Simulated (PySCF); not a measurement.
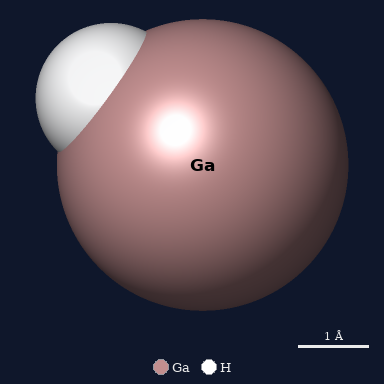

A diatomic species, drawn at its HF/3-21G (UHF) bond length. Charge +1, doublet. Singly occupied orbitals: σ↑. Program: PySCF 2.14.0; non-relativistic.

Give the equilibrium distance, the harmonic wavenumber and the dissociation energy to ground-configuration atoms with CCSD(T)/3-21G (UHF); HF/3-21G (UHF); MP2/3-21G (UHF); PBE/3-21G (UKS); PBE0/3-21G (UKS); PBEsol/3-21G (UKS); SCS-MP2/3-21G (UHF); r2SCAN/3-21G (UKS).

The species is GaH⁺.

```tsv
level	r_e (Å)	ω_e (cm⁻¹)	D_e (eV)
CCSD(T)/3-21G (UHF)	1.709	1140	0.17
HF/3-21G (UHF)	1.633	1406	0.26
MP2/3-21G (UHF)	1.644	1405	0.18
PBE/3-21G (UKS)	1.662	1317	0.70
PBE0/3-21G (UKS)	1.645	1381	0.66
PBEsol/3-21G (UKS)	1.648	1370	0.85
SCS-MP2/3-21G (UHF)	1.647	1402	0.15
r2SCAN/3-21G (UKS)	1.633	1424	0.91
```
